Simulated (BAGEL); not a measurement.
**CH3BFNS (SMILES B/N=C(/F)S): HF/cc-pVDZ (density fitting with qzvpp-jkfit)**

Aim: the vertical singlet–triplet gap of CH3BFNS at HF/cc-pVDZ (density fitting with qzvpp-jkfit), from 2 runs. 

The calculation is run with BAGEL 1.2.2.

### Step 1. Starting point

CH3BFNS: 8 atoms, total charge 0, spin state singlet. SMILES: `B/N=C(/F)S`. Geometry: relaxed at PBE0-D4/def2-TZVP. This is one conformer, not always the lowest.

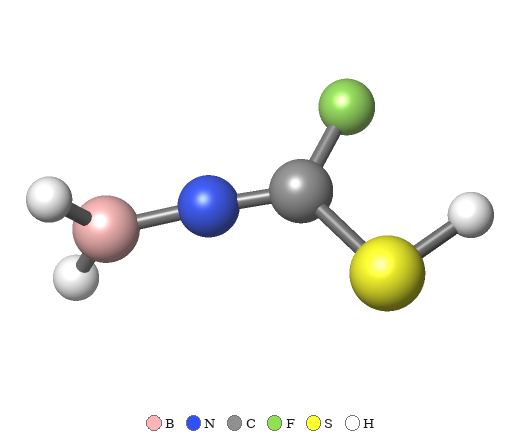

Viewed from a chosen angle; boron pink, nitrogen blue, carbon grey, fluorine green, sulfur yellow, hydrogen white.

### Step 2. A single-point energy at HF/cc-pVDZ (density fitting with qzvpp-jkfit)

The input, calc.json:

```json
{ "bagel": [

{
  "title": "molecule",
  "basis": "cc-pvdz.json",
  "df_basis": "qzvpp-jkfit",
  "angstrom": true,
  "geometry": [
    { "atom": "B", "xyz": [      -0.068900,       1.790800,       0.172800 ] },
    { "atom": "N", "xyz": [      -0.014600,       0.455500,      -0.115700 ] },
    { "atom": "C", "xyz": [       0.037700,      -0.753800,      -0.294100 ] },
    { "atom": "F", "xyz": [       0.021200,      -1.289400,      -1.524200 ] },
    { "atom": "S", "xyz": [       0.140300,      -1.959800,       0.974400 ] },
    { "atom": "H", "xyz": [      -1.137200,       2.307000,       0.328700 ] },
    { "atom": "H", "xyz": [       0.953200,       2.407400,       0.256800 ] },
    { "atom": "H", "xyz": [       0.160500,      -3.014800,       0.145300 ] }
  ]
},

{ "title": "hf" },

{ "title": "print", "file": "orbitals.molden", "orbitals": true }

]}
```

The basis set cc-pVDZ is read from a file made from the Basis Set Exchange's data (not shown).

Command:

```sh
$ BAGEL_NUM_THREADS=1 BAGEL calc.json > calc.out
```

What it wrote:

```text
* using 1 threads per process

  ===============================================================
  ===============================================================

  *** Geometry ***

  { "atom" : "B", "xyz" : [     -0.130202,      3.384122,      0.326545 ] },
  { "atom" : "N", "xyz" : [     -0.027590,      0.860770,     -0.218641 ] },
  { "atom" : "C", "xyz" : [      0.071243,     -1.424476,     -0.555768 ] },
  { "atom" : "F", "xyz" : [      0.040062,     -2.436613,     -2.880321 ] },
  { "atom" : "S", "xyz" : [      0.265129,     -3.703485,      1.841349 ] },
  { "atom" : "H", "xyz" : [     -2.148997,      4.359598,      0.621153 ] },
  { "atom" : "H", "xyz" : [      1.801287,      4.549327,      0.485282 ] },
  { "atom" : "H", "xyz" : [      0.303301,     -5.697146,      0.274577 ] },

  Number of auxiliary basis functions:      486

  Since a DF basis is specified, we compute 2- and 3-index integrals:
    o Being stored without compression. Storage requirement is 0.031 GB

  Number of basis functions:       89
  Number of electrons      :       46

    * METHOD: MOLECULE                             0.23

  *** RHF ***

  === Nuclear Repulsion ===
   199.9519292812

      * DIIS with orbital gradients will be used.

  === RHF iteration (cc-pvdz.json) ===
      0       -615.46669504          0.01768504           0.07
      1       -615.62097136          0.01331256           0.06
      2       -615.72309306          0.00168642           0.06
      3       -615.72633130          0.00065514           0.06
      4       -615.72678537          0.00020905           0.06
      5       -615.72687696          0.00009085           0.06
      6       -615.72688992          0.00004211           0.06
      7       -615.72689239          0.00000950           0.06
      8       -615.72689250          0.00000312           0.06
      9       -615.72689251          0.00000114           0.06
     10       -615.72689252          0.00000045           0.06
     11       -615.72689252          0.00000016           0.06
     12       -615.72689252          0.00000007           0.06
     13       -615.72689252          0.00000003           0.06
     14       -615.72689252          0.00000001           0.06
    * SCF iteration converged.

    * Permanent dipole moment:
           (   -0.039973,     0.723854,    -0.163266) a.u.

    * METHOD: HF                                   1.13

    * METHOD: PRINT                                0.01

  ===============================================================
```

Run time: 1.6 s. Hardware: 1 thread of Intel Xeon Platinum 8488C (Sapphire Rapids), shared host; peak memory 0.12 GiB.

### Step 3. The triplet, same level

The input, input.json:

```json
{ "bagel" : [

{
  "title" : "molecule",
  "basis" : "cc-pvdz.json",
  "df_basis" : "qzvpp-jkfit",
  "angstrom" : true,
  "geometry" : [
    { "atom" : "B", "xyz" : [   -0.068900,    1.790800,    0.172800 ] },
    { "atom" : "N", "xyz" : [   -0.014600,    0.455500,   -0.115700 ] },
    { "atom" : "C", "xyz" : [    0.037700,   -0.753800,   -0.294100 ] },
    { "atom" : "F", "xyz" : [    0.021200,   -1.289400,   -1.524200 ] },
    { "atom" : "S", "xyz" : [    0.140300,   -1.959800,    0.974400 ] },
    { "atom" : "H", "xyz" : [   -1.137200,    2.307000,    0.328700 ] },
    { "atom" : "H", "xyz" : [    0.953200,    2.407400,    0.256800 ] },
    { "atom" : "H", "xyz" : [    0.160500,   -3.014800,    0.145300 ] }
  ]
},
{
  "title" : "uhf",
  "nopen" : 2
},
{
  "title" : "print",
  "file" : "orbitals.molden",
  "orbitals" : true
}

]}
```

The basis set cc-pVDZ is read from a file made from the Basis Set Exchange's data (not shown).

Command:

```sh
$ BAGEL_NUM_THREADS=1 BAGEL input.json > input.out
```

What it wrote:

```text
* using 1 threads per process

  ===============================================================
  ===============================================================

  *** Geometry ***

  { "atom" : "B", "xyz" : [     -0.130202,      3.384122,      0.326545 ] },
  { "atom" : "N", "xyz" : [     -0.027590,      0.860770,     -0.218641 ] },
  { "atom" : "C", "xyz" : [      0.071243,     -1.424476,     -0.555768 ] },
  { "atom" : "F", "xyz" : [      0.040062,     -2.436613,     -2.880321 ] },
  { "atom" : "S", "xyz" : [      0.265129,     -3.703485,      1.841349 ] },
  { "atom" : "H", "xyz" : [     -2.148997,      4.359598,      0.621153 ] },
  { "atom" : "H", "xyz" : [      1.801287,      4.549327,      0.485282 ] },
  { "atom" : "H", "xyz" : [      0.303301,     -5.697146,      0.274577 ] },

  Number of auxiliary basis functions:      486

  Since a DF basis is specified, we compute 2- and 3-index integrals:
    o Being stored without compression. Storage requirement is 0.031 GB

  Number of basis functions:       89
  Number of electrons      :       46

    * METHOD: MOLECULE                             0.23

  *** Open-shell HF ***

  === Nuclear Repulsion ===
   199.9519292812

      * DIIS with orbital gradients will be used.

  === UHF iteration (cc-pvdz.json) ===
      0       -615.03404214          0.04618994           0.13
      1       -614.79799913          0.06244385           0.13
      2       -614.66691429          0.06373893           0.13
      3       -615.46685226          0.00647350           0.13
      4       -615.49182239          0.00360294           0.13
      5       -615.50329727          0.00290421           0.13
      6       -615.51395645          0.00221166           0.13
      7       -615.52131658          0.00106523           0.13
      8       -615.52370217          0.00035777           0.13
      9       -615.52408323          0.00024274           0.13
[... 21 lines of this table left out ...]
     31       -615.52514494          0.00000003           0.13
     32       -615.52514494          0.00000002           0.13
     33       -615.52514494          0.00000001           0.13
     34       -615.52514494          0.00000001           0.13
    * SCF iteration converged.

    * S^2 (UHF) is 2.1187

    * Permanent dipole moment:
           (   -0.003382,    -0.188278,    -0.352750) a.u.

    * METHOD: UHF                                  4.70

    * METHOD: PRINT                                0.01

  ===============================================================
```

It took 5.4 s on 1 thread of Intel Xeon Platinum 8488C (Sapphire Rapids), shared host; peak memory 0.12 GiB.

### Step 4. What came out

Level: HF/cc-pVDZ (density fitting with qzvpp-jkfit).

| quantity | value |
| --- | --- |
| singlet: total energy | -615.72689 Eh |
| singlet: dipole moment | 1.89 D |
| singlet: HOMO energy | -10.39 eV |
| singlet: LUMO energy | 3.25 eV |
| singlet: HOMO–LUMO gap | 13.63 eV |
| triplet: total energy | -615.52514 Eh |
| triplet: dipole moment | 1.02 D |
| triplet: ⟨S²⟩ | 2.119 |
| vertical energy of the triplet above the singlet | 5.490 eV |

**Reading.** At this shape the triplet lies 5.49 eV (127 kcal/mol) above the singlet. ⟨S²⟩ (triplet) is 2.12 where a pure triplet has 2.00: the reference is spin-contaminated.
